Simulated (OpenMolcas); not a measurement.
**Excited-state calculation, with input and output: C2N2 (part 1 of 4)**

The run: excited-state calculation of C2N2 (bisisocyanide), SMILES [C-]#[N+][N+]#[C-]. Method and program: CASPT2/ANO-RCC-VTZP, DKH2 (OpenMolcas 26.06).

The geometry comes from this level: PBE0-D4/def2-TZVP.

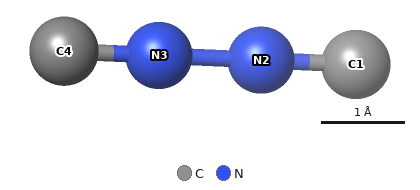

*The structure as given in the input (ball-and-stick view, seen at a tilt; atoms are numbered from 1 in the order of the input).*

Bond lengths as drawn: C–N 1.18 Å and N–N 1.27 Å.

Key numbers

| quantity | value |
| --- | --- |
| outcome | converged |
| total energy | −185.303903 hartree |
| CASSCF energy | −184.722646 hartree |
| basis functions | 120 |
| lowest singlet excitation | 6.74 eV |
| hardware | 1 thread of Arm Neoverse V2, 24 GiB of memory available, shared host |
| wall time | 20 s |
| peak memory | 0.17 GiB |

Input file
```
* C2N2 CASPT2

&GATEWAY
  BASISSET
  C.ANO-RCC-VTZP....
  C1 -0.612040 1.680100 0.265350 angstrom
  C4 0.612010 -1.680110 -0.265370 angstrom
  End of Basis
  BASISSET
  N.ANO-RCC-VTZP....
  N2 -0.214170 0.587980 0.092870 angstrom
  N3 0.214200 -0.587980 -0.092860 angstrom
  End of Basis
  RICD

&SEWARD
  RELATIVISTIC
  R02E00

&RASSCF
  FILEORB
  $CurrDir/step2.RasOrb
  SPIN
  1
  NACTEL
  8 0 0
  INACTIVE
  9
  RAS2
  7
  CIROOT
  3 3 1
  ORBLISTING
  Nothing

&CASPT2
  XMULTISTATE
  all
  IPEA
  0.1
  SIG2
  0.3

&RASSI
  NROFJOBIPHS
  1 all
  IPHNAMES
  JOBMIX
  EJOB
```

Launched with:
```bash
export MOLCAS_MEM=1860
pymolcas step3.input > step3.log
```

What the program printed
```
--- Start Module: gateway ---

                                              &GATEWAY

                       available to each process: 1.9 GB of memory, 1 thread

++    Symmetry information:
      ---------------------

                    Character Table for C1

                             E
                    a        1  x, y, xy, Rz, z, xz, Ry, yz, Rx, I
--

++    Basis set information:
      ----------------------

      Basis set label: C.ANO-RCC...4S3P2D1F.

      Electronic valence basis set:
      ------------------
      Associated Effective Charge   6.000000 au
      Associated Actual Charge      6.000000 au
      Nuclear Model: Point charge

      Shell  nPrim  nBasis  Cartesian Spherical Contaminant
         s      14       4        X
         p       9       3        X
         d       4       2                 X
         f       3       1                 X

      Basis set label: N.ANO-RCC...4S3P2D1F.

      Electronic valence basis set:
      ------------------
      Associated Effective Charge   7.000000 au
      Associated Actual Charge      7.000000 au
      Nuclear Model: Point charge

      Shell  nPrim  nBasis  Cartesian Spherical Contaminant
         s      14       4        X
         p       9       3        X
         d       4       2                 X
         f       3       1                 X
--

++    Molecular structure info:
      -------------------------

                    ************************************************
                    **** Cartesian Coordinates / bohr, angstrom ****
                    ************************************************

     Center  Label                x              y              z                     x              y              z
        1      C1              -1.156588       3.174929       0.501439             -0.612040       1.680100       0.265350
        2      C4               1.156531      -3.174948      -0.501477              0.612010      -1.680110      -0.265370
        3      N2              -0.404723       1.111121       0.175499             -0.214170       0.587980       0.092870
        4      N3               0.404779      -1.111121      -0.175480              0.214200      -0.587980      -0.092860

                    ***************************************
                    *    InterNuclear Distances / bohr    *
                    ***************************************

               1 C1            2 C4            3 N2            4 N3
    1 C1       0.000000
    2 C4       6.832078        0.000000
    3 N2       2.220550        4.611529        0.000000
    4 N3       4.611541        2.220537        2.390992        0.000000

                    *******************************************
                    *    InterNuclear Distances / angstrom    *
                    *******************************************

               1 C1            2 C4            3 N2            4 N3
    1 C1       0.000000
    2 C4       3.615380        0.000000
    3 N2       1.175064        2.440316        0.000000
    4 N3       2.440322        1.175058        1.265258        0.000000

                    **************************************
                    *    Valence Bond Angles / degree    *
                    **************************************
                          Atom centers                 Phi
                      1 C1       3 N2       4 N3       180.00
                      2 C4       4 N3       3 N2       180.00

           ***************************************************************
           *              Valence Dihedral Angles / degree               *
           ***************************************************************
                    Atom centers                       Phi1     Phi2     Theta
           1 C1       3 N2       4 N3       2 C4        180.00   180.00    28.94
--

            Nuclear Potential Energy             81.80662279 au

--- Stop Module: gateway /rc=_RC_ALL_IS_WELL_ ---

--- Start Module: seward ---

                                              &SEWARD

                       available to each process: 1.9 GB of memory, 1 thread

               SEWARD will generate:
                  Multipole Moment integrals up to order  2
                  Kinetic Energy integrals
                  Nuclear Attraction integrals (point charge)
                  One-Electron Hamiltonian integrals
                  Velocity integrals
                  Relativistic Douglas-Kroll-Hess integrals:
                    - Parametrization         : EXP
                    - DKH order of Hamiltonian: 2
                    - DKH order of Properties : 0
                         - multipole moment operators
                         - electric potential operators
                         - contact operators
                  Orbital angular momentum around (  0.0000  -0.0000  -0.0000 )
                  Velocity quadrupole around (  0.0000  -0.0000  -0.0000 )
                  Atomic mean-field integrals
                  RI decomposed two-electron repulsion integrals stored Cholesky style
                   - acCD auxiliary basis
                   - CD Threshold:   1.00E-04

                   Integrals are discarded if absolute value <: 1.00E-14
                   Integral cutoff threshold is set to       <: 1.00E-16

            Nuclear Potential Energy             81.80662279 au

      Basis set specifications :
      Symmetry species         a
      Basis functions          120

--- Stop Module: seward /rc=_RC_ALL_IS_WELL_ ---
--- Module seward spent 3 seconds ---

--- Start Module: rasscf ---

                                              &RASSCF

                       available to each process: 1.9 GB of memory, 1 thread

      Header of the ONEINT file:
      --------------------------

      OrdInt status: non-squared

      Cartesian coordinates in angstrom:
      -----------------------------------------------------
      No.  Label        X            Y            Z
      -----------------------------------------------------
       1   C1        -0.61204000   1.68010000   0.26535000
       2   C4         0.61201000  -1.68011000  -0.26537000
       3   N2        -0.21417000   0.58798000   0.09287000
       4   N3         0.21420000  -0.58798000  -0.09286000
      -----------------------------------------------------
      Nuclear repulsion energy =   81.80662279

++    Wave function specifications:
      -----------------------------

      Number of closed shell electrons          18
      Number of electrons in active shells       8
      Max number of holes in RAS1 space          0
      Max nr of electrons in RAS3 space          0
      Number of inactive orbitals                9
      Number of active orbitals                  7
      Number of secondary orbitals             104
      Spin quantum number                      0.0
      State symmetry                             1
--

++    Orbital specifications:
      -----------------------

      Symmetry species                           1
                                                 a
      Frozen orbitals                            0
      Inactive orbitals                          9
      Active orbitals                            7
      RAS1 orbitals                              0
      RAS2 orbitals                              7
      RAS3 orbitals                              0
      Secondary orbitals                       104
      Deleted orbitals                           0
      Number of basis functions                120
--

++    CI expansion specifications:
      ----------------------------

      Number of CSFs                           490
      Number of spin combinations              630
      Number of determinants                  1225
      Number of root(s) required                 3
      Root chosen for geometry opt.              3
      CI roots used                              1     2     3
      weights                                0.333 0.333 0.333
      highest root included in the CI            3
      max. size of the explicit Hamiltonian    200
--

++    Optimization specifications:
      ----------------------------

      RASSCF algorithm: LK RI/DF
      Maximum number of macro iterations       200
      Maximum number of SX iterations          100
      Threshold for RASSCF energy            1.000E-08
      Threshold for max MO rotation          1.000E-01
      Threshold for max BLB element          1.000E-04
      Level shift parameter                  5.000E-01
      Make Quasi-Newton update
--

      The MO-coefficients are taken from the file:
      step2.RasOrb
      Title: RASSCF average (pseudo-natural) orbitals

      Total molecular charge    0.00

      ************************************************************************************************************************
      *                                            Wave function control section                                             *
      ************************************************************************************************************************

                                         RASSCF iterations: Energy and convergence statistics
                                         ----------------------------------------------------

          iter iter root      energy       change     param      element    value   shift minimum  type update hh:mm:ss
 Nr of preliminary CI iterations:   5
        1   1    4    0  -184.53309068    0.00E+00  -2.75E-04    7  41 1 -4.75E-05   0.23   0.00    SX    NO    0:00:00
        2   1    4    0  -184.53309072   -3.98E-08* -1.02E-04    7  41 1  1.94E-05   0.23   0.00    SX    NO    0:00:00
        3   1    4    0  -184.53309072   -5.26E-09  -4.07E-05   13  71 1 -6.76E-06   0.23   0.00    SX    NO    0:00:00
        4   7    4    0  -184.53309281   -2.08E-06* -1.51E-04   13  34 1 -2.86E-05   0.23   0.00    SX    NO    0:00:00
        5   1    4    0  -184.53309282   -1.42E-08* -9.23E-05    7  49 1 -1.60E-05   0.23   1.32    QN   YES    0:00:00
        6   3    4    0  -184.53309283   -6.71E-09  -1.75E-04   12  18 1 -9.17E-06   0.23   1.08    QN   YES    0:00:00
      Convergence after  6 iterations
        7   4    4    0  -184.53309283   -1.15E-09  -1.75E-04    7  77 1  1.28E-05   0.23   1.08    QN   YES    0:00:00

      ************************************************************************************************************************
                                                      Wave function printout:
                       occupation of active orbitals, and spin coupling of open shells (u,d: Spin up or down)
      ************************************************************************************************************************

      Note: transformation to natural orbitals
      has been made, which may change the order of the CSFs.

      printout of CI-coefficients larger than  0.05 for root  1
      energy=    -184.722646
      conf/sym  1111111     Coeff  Weight
             1  2222000   0.94984 0.90220
             2  222ud00  -0.07417 0.00550
             3  2220200  -0.09639 0.00929
            10  2220002  -0.06097 0.00372
            13  22u20d0   0.09537 0.00910
            14  22udud0   0.08039 0.00646
            15  22uudd0   0.08811 0.00776
            51  u222d00  -0.06228 0.00388
            60  u22du0d   0.09539 0.00910
            74  2202020  -0.09409 0.00885
           131  2022200  -0.06689 0.00447
           134  2022020  -0.08497 0.00722
           185  0222002  -0.07155 0.00512

      printout of CI-coefficients larger than  0.05 for root  2
      energy=    -184.447487
      conf/sym  1111111     Coeff  Weight
            11  22u2d00  -0.96012 0.92183
            20  22udu0d   0.11774 0.01386
            21  22uud0d   0.06471 0.00419
            29  22u0d02  -0.08063 0.00650
            72  2202ud0   0.05905 0.00349
            79  22020ud  -0.06310 0.00398
           132  2022ud0  -0.08730 0.00762
           218  u2udd02  -0.05355 0.00287
           277  20u2d20   0.11817 0.01396
           328  02u2d02   0.06587 0.00434

      printout of CI-coefficients larger than  0.05 for root  3
      energy=    -184.429146
      conf/sym  1111111     Coeff  Weight
             2  222ud00  -0.72407 0.52428
             3  2220200  -0.06099 0.00372
             8  2220u0d   0.09712 0.00943
            13  22u20d0  -0.62483 0.39042
            30  22u00d2  -0.05315 0.00282
            59  u22200d   0.07634 0.00583
            74  2202020   0.09644 0.00930
           131  2022200   0.08802 0.00775
           134  2022020  -0.08694 0.00756
           135  202ud20   0.08315 0.00691
           276  20u22d0  -0.07078 0.00501

      Natural orbitals and occupation numbers for root  1
      sym 1:   1.967918   1.969252   1.957994   1.935632   0.067584   0.058512   0.043108

      Natural orbitals and occupation numbers for root  2
      sym 1:   1.992257   1.952550   1.000256   1.943877   1.000494   0.046643   0.063923

      Natural orbitals and occupation numbers for root  3
      sym 1:   1.970741   1.937098   1.570303   1.420467   0.590802   0.459945   0.050644

      ************************************************************************************************************************
      *                                                    Final results                                                     *
      ************************************************************************************************************************

++    Final optimization conditions:
      ------------------------------

      Average CI energy                            -184.53309283
      RASSCF energy for state  3                   -184.42914566
      Super-CI energy                                -0.00000000
      RASSCF energy change                            0.00000000
      Max change in MO coefficients              -1.787E-04
      Max non-diagonal density matrix element    -1.746E-04
      Maximum BLB matrix element                  1.276E-05
      (orbital pair   7,  77 in symmetry   1)
      Norm of electronic gradient            5.930E-02
--

      Final state energy(ies):
      ------------------------

::    RASSCF root number  1 Total energy:   -184.72264566
::    RASSCF root number  2 Total energy:   -184.44748716
::    RASSCF root number  3 Total energy:   -184.42914566
      Von Neumann Entropy (Root   1) =  0.55415

      Mulliken population analysis for root number:  1
      -----------------------------------------------

++    Molecular charges:
      ------------------

      Mulliken charges per centre
      ---------------------------

                C1      C4      N2      N3
      Total    6.5875  6.5354  6.4369  6.4402

      N-E     -0.5875 -0.5354  0.5631  0.5598

      Total electronic charge=   26.000000

      Total            charge=   -0.000000
--

      Expectation values of various properties for root number:  1
      -----------------------------------------------------------

++    Molecular properties:
      ---------------------

      Charge (e):
                      =   -0.0000
      Dipole Moment (debye):
      Origin of the operator (angstrom)=    0.0000   -0.0000   -0.0000
                   X=  1.0038E-01               Y= -2.7541E-01               Z= -4.3506E-02           Total=  2.9634E-01
      Quadrupole Moment (debye*angstrom):
      Origin of the operator (angstrom)=    0.0000   -0.0000   -0.0000
                  XX= -2.2539E+01              XY=  2.9598E+00              XZ=  4.4782E-01              YY= -2.9577E+01
                  YZ= -1.2864E+00              ZZ= -2.1681E+01
      In traceless form (debye*angstrom)
                  XX=  3.0898E+00              XY=  4.4397E+00              XZ=  6.7173E-01              YY= -7.4669E+00
                  YZ= -1.9296E+00              ZZ=  4.3771E+00
--

      LoProp population analysis for root number:  1
      -----------------------------------------------

++    LoProp analysis:
      ----------------

++    Static properties:
      ------------------

      LoProp Charges per center

                   C1       C4       N2       N3
      Nuclear      6.0000   6.0000   7.0000   7.0000
      Electronic  -6.0292  -5.9858  -6.9892  -6.9958

      Total       -0.0292   0.0142   0.0108   0.0042
--

      Natural Bond Order analysis for root number:  1

++    Natural Bond Order analysis
      ---------------------------
      Based on LoProp computed density
      -------------------------------------------------------------------------------------
      Atom A       Atom B       Bond Order | Atom A       Atom B       Bond Order
        C1           N2             0.785  |   C4           N3             0.789
      -------------------------------------------------------------------------------------
      NBO located      3.147 electrons involved in    2 bonds.
      NBO located      0.995 non-bonded electrons on atom C1
      NBO located      0.995 non-bonded electrons on atom C4
      NBO located      0.971 non-bonded electrons on atom N2
      NBO located      0.972 non-bonded electrons on atom N3
      The remaining    7.445 electrons are to be considered as diffuse
--

--

      Von Neumann Entropy (Root   2) =  1.36436
```
